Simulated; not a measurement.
GeCl2: geometry relaxation

- system: GeCl2
- method: PBE0/aug-cc-pVTZ, RKS

The geometry comes from this level: PBE0-D4/def2-TZVP. Figures and captions count atoms from 1; the log counts them from 0 in places.

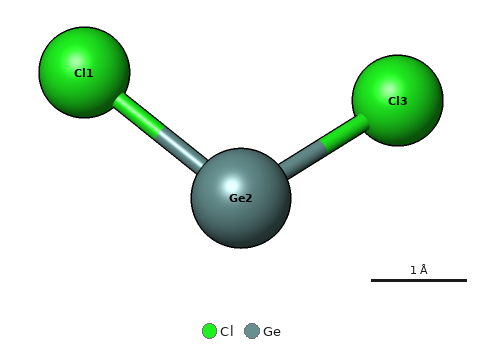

Figure 1. The starting structure (ball-and-stick view, seen at a tilt; atoms are numbered from 1 in the order of the input). Sticks mark near contacts. Bond lengths as drawn: Cl–Ge 2.18 Å.

Summary:

- outcome: converged
- total energy: −2997.010241 hartree
- basis functions: 159
- largest force: 0.001 eV/Å
- SCF solution under orbital rotations: stable
- HOMO: −8.18 eV
- LUMO: −3.14 eV
- dipole moment: 2.02 D
- hardware: 1 thread of Arm Neoverse V1, 24 GiB of memory available, shared host
- wall time: 40 s
- peak memory: 0.42 GiB

Input file:
```yaml
crystal:
  periodic: [false, false, false]
  atoms:
    - {symbol: Cl, position_ang: [-0.065420, -1.681680, 0.422740]}
    - {symbol: Ge, position_ang: [-0.421210, 0.067170, -0.832020]}
    - {symbol: Cl, position_ang: [0.486630, 1.614500, 0.409270]}
basis:
  gaussian:
    orbitals: aug-cc-pVTZ
magnetization:
  spin_polarized: false
hamiltonian:
  xc: {name: PBE0}
relax:
  f_tol: 0.002
output:
  orbitals: {seedname: orbitals}
```

Launched with:
```bash
dft run run.yaml --threads 1 --pin off --max-ram 3480MiB --events-out events.jsonl --progress --plain --runs-dir runs
```

Output:
```
The last accepted step is kept in runs//last_step.txt (removed where the run ends without a failure and the disk answers)
Functional definition: PBE0
  name "PBE0"
  parameter a = 0.25
  parameter kappa = 0.804
  parameter beta = 0.06672455060314922
  exchange = (1 - a)*pbe_x(kappa = kappa, mu = beta*pi^2/3) + a*exact_x
  correlation = pbe_c(beta = beta)
1253 factors; their error is unknown
mean field evaluation 1: about -81551.4752 eV, gradient 2.1e1 eV
mean field evaluation 2: about -81550.4223 eV, gradient 3.0e1 eV
mean field evaluation 4: about -81552.5175 eV, gradient 8.2e-1 eV
mean field evaluation 8: about -81552.8026 eV, gradient 4.5e-1 eV
mean field evaluation 16: about -81552.8028 eV, gradient 2.5e-5 eV
mean field -81552.80276176 eV, -2997.0102230197 hartree, gradient 2.5e-5 eV, S^2 0.000000; 0 other end points of the search recorded, 0 dependent functions left out
the calculation of the forces begins
reference -81552.80280033 eV, -2997.0102244370 hartree; 33, 33 occupied and 126, 126 virtual orbitals, 1253 factors
relax step   1: F+E_penalty+E_count = -81552.80276176 eV  Δ(F+E_penalty+E_count) = +0.000e0 eV  max|allowed force component| = 9.029e-2 eV/Å  Δτ_max = 0.0000 Å  (29 SCF iters, accepted)
these checks for a lower state are left out or cut short: starts, cluster_reference, orbital_swaps, neighbouring_geometries, increment
1253 factors; their error is unknown
mean field -81552.80318748 eV, -2997.0102386643 hartree, gradient 2.0e-5 eV, S^2 0.000000; 0 other end points of the search recorded, 0 dependent functions left out
the calculation of the forces begins
reference -81552.80322607 eV, -2997.0102400826 hartree; 33, 33 occupied and 126, 126 virtual orbitals, 1253 factors
relax step   2: F+E_penalty+E_count = -81552.80318748 eV  Δ(F+E_penalty+E_count) = -4.257e-4 eV  max|allowed force component| = 1.804e-2 eV/Å  Δτ_max = 0.0043 Å  (32 SCF iters, accepted)
these checks for a lower state are left out or cut short: starts, cluster_reference, orbital_swaps, neighbouring_geometries, increment
1253 factors; their error is unknown
mean field evaluation 32: about -81552.8032 eV, gradient 2.0e-5 eV
mean field -81552.80320145 eV, -2997.0102391779 hartree, gradient 2.0e-5 eV, S^2 0.000000; 0 other end points of the search recorded, 0 dependent functions left out
the calculation of the forces begins
reference -81552.80324004 eV, -2997.0102405961 hartree; 33, 33 occupied and 126, 126 virtual orbitals, 1253 factors
relax step   3: F+E_penalty+E_count = -81552.80320145 eV  Δ(F+E_penalty+E_count) = -1.398e-5 eV  max|allowed force component| = 1.187e-3 eV/Å  Δτ_max = 0.0010 Å  (32 SCF iters, accepted)
```

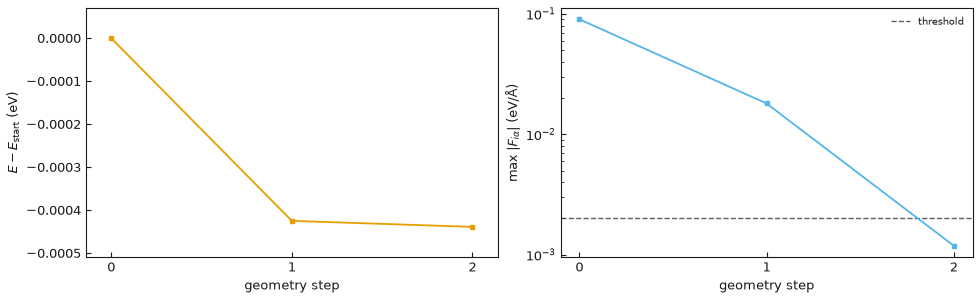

Figure 2. Progress of the relaxation, step by step (the first geometry is step 0 here and step 1 in the log). The energy falls by next to nothing (0.0 eV) in 2 geometry steps. The largest force component goes from 0.09 to 0.0012 eV/Å. The largest moves after the best rigid fit, 0.004 Å, are those of Cl1 and Cl3. Largest moves by element: Cl 0.004 Å, Ge 0.002 Å. Distances before and after: Cl1–Ge2 2.182 → 2.187 Å. (Atoms are counted from 1 in the order of the input.)

```
1253 factors; their error is unknown
mean field -81552.80320145 eV, -2997.0102391779 hartree, gradient 2.0e-5 eV, S^2 0.000000; 1 other end points of the search recorded, 0 dependent functions left out
the calculation of the forces begins
reference -81552.80324004 eV, -2997.0102405961 hartree; 33, 33 occupied and 126, 126 virtual orbitals, 1253 factors
Total energy: -81552.80324004 eV, -2997.0102405961 hartree
Atom 0 at    -0.065624    -1.685945     0.423739 Å, force    -0.000367    -0.000318    -0.000602 eV/Å
Atom 1 at    -0.422216     0.067309    -0.834001 Å, force     0.000596    -0.000121     0.001187 eV/Å
Atom 2 at     0.487840     1.618627     0.410252 Å, force    -0.000230     0.000440    -0.000585 eV/Å
Dipole moment:    -0.189048     0.030142    -0.373424 e Å
```

Trajectory as extended XYZ (Å, eV, eV/Å), 3 frames, from step=1 to step=3:
```
3
Properties=species:S:1:pos:R:3:forces:R:3 step=1 energy=-81552.80276
Cl   -0.0654   -1.6817    0.4227    0.0122  -0.0665   0.0452
Ge   -0.4212    0.0672   -0.8320   -0.0458   0.0067  -0.0903
Cl    0.4866    1.6145    0.4093    0.0336   0.0598   0.0451
3
Properties=species:S:1:pos:R:3:forces:R:3 step=2 energy=-81552.80319
Cl   -0.0658   -1.6859    0.4233    0.0030  -0.0101   0.0090
Ge   -0.4218    0.0672   -0.8331   -0.0092   0.0013  -0.0180
Cl    0.4876    1.6187    0.4098    0.0062   0.0088   0.0091
3
Properties=species:S:1:pos:R:3:forces:R:3 step=3 energy=-81552.80320
Cl   -0.0656   -1.6859    0.4237   -0.0004  -0.0003  -0.0006
Ge   -0.4222    0.0673   -0.8340    0.0006  -0.0001   0.0012
Cl    0.4878    1.6186    0.4103   -0.0002   0.0004  -0.0006
```

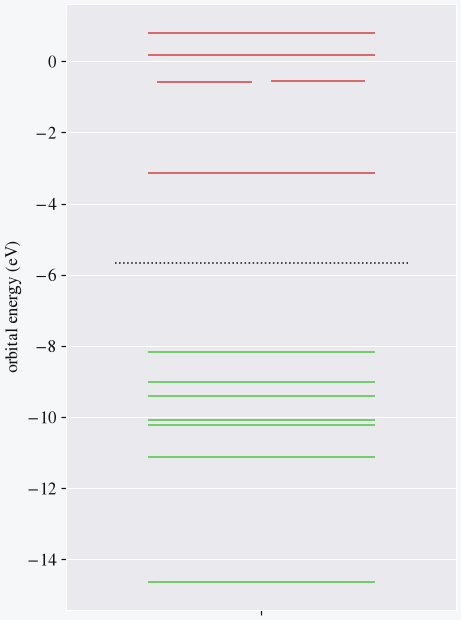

Figure 3. Orbital energies near the frontier; the dotted line parts filled from empty levels, and levels within 0.02 eV of each other stand side by side. Highest filled −8.18 eV, lowest empty −3.14 eV, 5.04 eV apart.

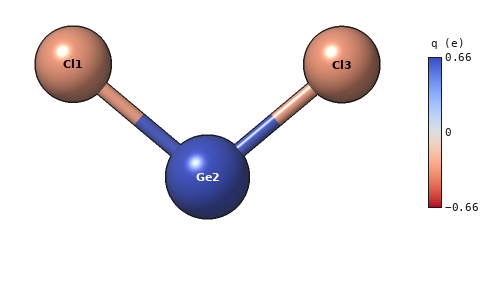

Figure 4. Mulliken charges, as the colour of each atom (ball-and-stick view, seen on its broad side; atoms are numbered from 1 in the order of the input). By element: Cl −0.32 and Ge +0.63 e.
